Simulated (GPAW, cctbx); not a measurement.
# KBr: deformation density and structure factors from DFT

Question: by how much does bonding change the X-ray structure factors of KBr, how firmly does DFT give the change, and what does a routine refinement make of it?

The structure was built from the caesium chloride structure type, with a starting volume within about 10 % of a database entry's, and then relaxed; it need not be the stable form. All numbers below are calculated.

## 1. Find the equilibrium geometry

The density hangs on the geometry, so cell and atoms are relaxed first, with the symmetry held. The cutoff is set higher than for the density because stress converges slowly with plane waves.

Settings: GPAW 26.7.0, PBE, 570 eV, 4×4×4 k-points, Fermi–Dirac width 0.05 eV, BFGS to 0.03 eV/Å.

```text
cell
1.0
     4.161584066    0.000000000    0.000000000
     0.000000000    4.161584066    0.000000000
     0.000000000    0.000000000    4.161584066
K Br
1 1
Direct
0.000000000 0.000000000 0.000000000
0.500000000 0.500000000 0.500000000
```

```console
$ OMP_NUM_THREADS=1 mpirun -n 4 gpaw python run.py > gpaw.log
```

```text
BFGS:    0       -6.212865        0.255204
BFGS:    1       -6.215515        0.241503
BFGS:    2       -6.235056        0.041456
BFGS:    3       -6.235736        0.004851
cell  4.0416 4.0416 4.0416  90.00 90.00 90.00
volume 66.019 A^3, largest force 0.000 eV/A, largest stress 0.02 GPa
```

After 3 steps the volume has changed by -8.4 % and the energy by -0.023 eV; the largest stress left is 0.02 GPa. It took 9 s on 4 cores of AMD EPYC 9B14 (Zen 4) (shared host), peak memory 0.68 GiB.

Relaxed structure: Pm-3m (no. 221), a = 4.0416 Å, b = 4.0416 Å, c = 4.0416 Å, α = 90.00°, β = 90.00°, γ = 90.00°.

| atom | mult. | x | y | z |
| --- | --- | --- | --- | --- |
| Br1 | 1 | 1/2 | 1/2 | 1/2 |
| K1 | 1 | 0 | 0 | 0 |

## 2. Density and charge transfer

X-rays see the whole electron density, so the PAW density is rebuilt with its core regions. Subtracting spherical free atoms from the same code cancels the cores and leaves the deformation density Δρ, the part due to bonding.

Settings: PBE, 450 eV, 5×5×5 k-points, Fermi–Dirac width 0.05 eV; primitive cell of 2 atoms.

```console
$ OMP_NUM_THREADS=1 mpirun -n 4 gpaw python run.py > gpaw.log
```

```text
|iter:   1|       0s |   -6.418040 | -0.40 |       |
|iter:   2|       0s |   -6.385190 | -2.27 | -1.33 |
|iter:   3|       0s |   -6.224794 | -1.46 | -1.36 |
...
|iter:   7|       0s |   -6.222483c| -6.03 | -3.45 |
|iter:   8|       1s |   -6.222484c| -6.93 | -3.89 |
|iter:   9|       1s |   -6.222484c| -7.73c| -4.96c|
```

```text
grid (40, 40, 40)  electrons 54.000  moved by bonding 0.358 e
deformation density beyond 0.5 A of the nuclei: max 0.041, min -0.016 e/A^3
atom        x       y       z   Voronoi charge  moment
Br1    0.5000  0.5000  0.5000     -0.275       0.00
K 2    0.0000  0.0000  0.0000      0.275       0.00
mean inner potential of superposed free atoms 11.371 V
total magnetic moment 0.000 muB
```

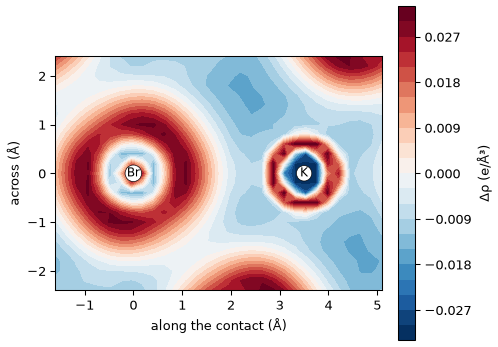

Deformation density in a plane through the shortest contact of the Br atom at the origin; red gains electrons, blue loses them.

Br gains most (-0.28 e) and K loses most (+0.28 e), as electronegativity suggests. Such charges fall far short of formal ones, since overlapping free atoms already put density on their neighbours. Along the shortest contact from the Br atom at the map's origin, Br–K at 3.50 Å, Δρ is 0.00 e/Å³ at the midpoint and highest, +0.04, 2.90 Å from Br (points within 0.5 Å of a nucleus left out): little piles up between the atoms, as in an ionic contact (the run has a band gap). Point values carry grid noise of about 0.01 e/Å³. The run needed 9 iterations, 4.7 s.

## 3. Structure factors

The Fourier components of Δρ, added to those of the free atoms, give the static X-ray structure factors; the Mott–Bethe relation turns them into the Fourier components V of the potential that fast electrons feel.

```text
static structure factors of the conventional cell: F in electrons, V (Mott-Bethe) in volts
   h  k  l      d  |F| table  |F| free   |F| DFT   change   |V| free  |V| DFT  change %
   0  1  0  4.0416    15.333    15.320    15.548    0.228     0.771    0.513    -33.5
   0  1  1  2.8578    43.383    43.403    43.493    0.090     6.009    5.958     -0.9
   1  1  1  2.3334    13.819    13.830    13.769   -0.061     0.820    0.843      2.8
   0  2  0  2.0208    38.099    38.116    38.052   -0.064     4.504    4.522      0.4
   0  2  1  1.8075    13.115    13.098    13.036   -0.062     0.658    0.672      2.1
   1  2  1  1.6500    34.671    34.669    34.632   -0.037     3.654    3.661      0.2
   0  2  2  1.4289    32.204    32.195    32.167   -0.028     3.091    3.095      0.1
   1  2  2  1.3472    12.152    12.104    12.104   -0.000     0.491    0.491      0.0
   0  3  0  1.3472    12.152    12.104    12.092   -0.013     0.491    0.492      0.3
   0  3  1  1.2781    30.305    30.291    30.262   -0.029     2.689    2.692      0.1
   1  3  1  1.2186    11.682    11.633    11.642    0.009     0.450    0.449     -0.2
   2  2  2  1.1667    28.769    28.750    28.733   -0.018     2.386    2.388      0.1
   0  3  2  1.1209    11.205    11.159    11.177    0.018     0.422    0.421     -0.4
   1  3  2  1.0802    27.480    27.453    27.437   -0.016     2.150    2.152      0.1
```

The largest X-ray change is +0.23 e on 010, 1.5 % of |F|. For electrons V goes as (Z − F)/g², so a change of F counts against Z − F, which is small at low angle and wherever the atoms' terms cancel: |V| of 010 moves by -33.5 % (0.77 to 0.51 V) against +1.5 % in |F|. The last three rows change by 0.02 e or less, against 0.23 e at the top: the effect is concentrated at low angle. The tabulated Hartree–Fock atoms differ from the free DFT atoms by up to 0.05 e, so the choice of reference atom matters too.

## 4. Which functional?

The same geometry is run with other functionals, to see whether the bonding signal is larger than the spread between approximations. Free atoms are LDA for LDA and PBE otherwise, meta-GGAs and hybrids keep PBE cores; hybrids take a coarser mesh, so PBE is repeated on it.

```csv
run,ΔF 010 (e),ΔF 011 (e),ΔF 020 (e),q(Br) (e),moved (e),time
PBE,+0.228,+0.090,-0.064,-0.275,0.358,4.7 s
LDA,+0.209,+0.070,-0.065,-0.255,0.326,4.5 s
RPBE,+0.242,+0.110,-0.062,-0.295,0.408,4.7 s
r2SCAN,+0.248,+0.097,-0.069,-0.295,0.389,11 s
HSE06 3×3×3,+0.243,+0.095,-0.073,-0.296,0.389,28 s
PBE 3×3×3,+0.232,+0.094,-0.066,-0.278,0.364,4.3 s
PBE 300 eV,+0.231,+0.086,-0.069,-0.275,0.324,4.3 s
PBE 650 eV,+0.227,+0.091,-0.063,-0.275,0.361,5.2 s
PBE 2×2×2,+0.257,+0.117,-0.078,-0.299,0.401,4.4 s
PBE 150 eV (unsound),+0.239,+0.071,-0.085,-0.276,0.360,3.8 s
```

At the base's settings ΔF(010) spans +0.209 to +0.248 e, a spread of 17 % of the PBE value; over the three listed reflections the spread is at most 44 %, so the sign holds and the size hangs on the functional. Like for like on the coarse mesh, ΔF(010) goes from +0.232 e (PBE) to +0.243 e (HSE06), at 7 times the time; the mesh alone moves PBE by +0.004 e. The run marked unsound (cutoff far too low) misses ΔF(010) by 0.011 e. The hybrid runs use crystal symmetry and a single coarse mesh, with no separate check of either. Times are from shared hosts.

## 5. Refining ordinary atoms against data with bonding

Routine crystallography fits spherical atoms. To see the bias, intensities are simulated from tabulated atoms plus the DFT change ΔF, so that bonding alone can misfit (2204 reflections of the full sphere, merged to the counts below, to 0.5 Å, 0.5 % proportional noise plus counting noise, assumed isotropic U as listed, Δρ smeared by the mean U) and refined with cctbx over different ranges.

```
                    range  data      R1  GooF  U Br1 (true 0.0061)  U K1 (true 0.0075)  largest shift (Å)  Δρ max, min (e/Å³)
                 all data    82  0.0021  1.32               0.0061              0.0075             0.0000         0.08, -0.07
 low resolution, d > 0.84    23  0.0020  1.87               0.0061              0.0076             0.0000         0.04, -0.02
     high order, d < 0.75    50  0.0018  0.94               0.0061              0.0075             0.0000         0.07, -0.05
occupancies free, d > 0.7    36  0.0021  1.64               0.0061              0.0076             0.0000         0.04, -0.03
```

With all data GooF is 1.32, so the misfit of spherical atoms stands above the noise; the top residual peak lies 2.02 Å from K and 2.02 Å from K. No U is off by more than 3 s.u. at low resolution. Symmetry fixes every coordinate, so the shifts are zero by construction. With Br1 held at 1 and the scale free, the other occupancies refine to K1 1.000(0.002), within three s.u. of full.

## 6. Answer

Bonding moves 0.36 e in the primitive cell of KBr and changes the structure factors of the conventional cell in the table above by at most 0.23 e (010, 1.5 %). The shortest bond, Br–K, has Δρ = 0.00 e/Å³ at its midpoint, which with the charge transfer marks a mainly ionic contact. At the base's settings ΔF(010) spans +0.209 to +0.248 e, a spread of 17 % of the PBE value; over the three listed reflections the spread is at most 44 %, so the sign holds and the size hangs on the functional. With all data GooF is 1.32, so the misfit of spherical atoms stands above the noise. Limits: static density, frozen cores, no spin–orbit coupling.

[Outputs are excerpts: Python notices, other lines and further rows are left out; steps that failed or that the build refused (PBEsol, TPSS) are not shown.]

[Logs are printed without paths, hosts, clocks, repeated set-up lines and the standing remarks that a program may print on its own settings, such as how far it seeks lower states.]
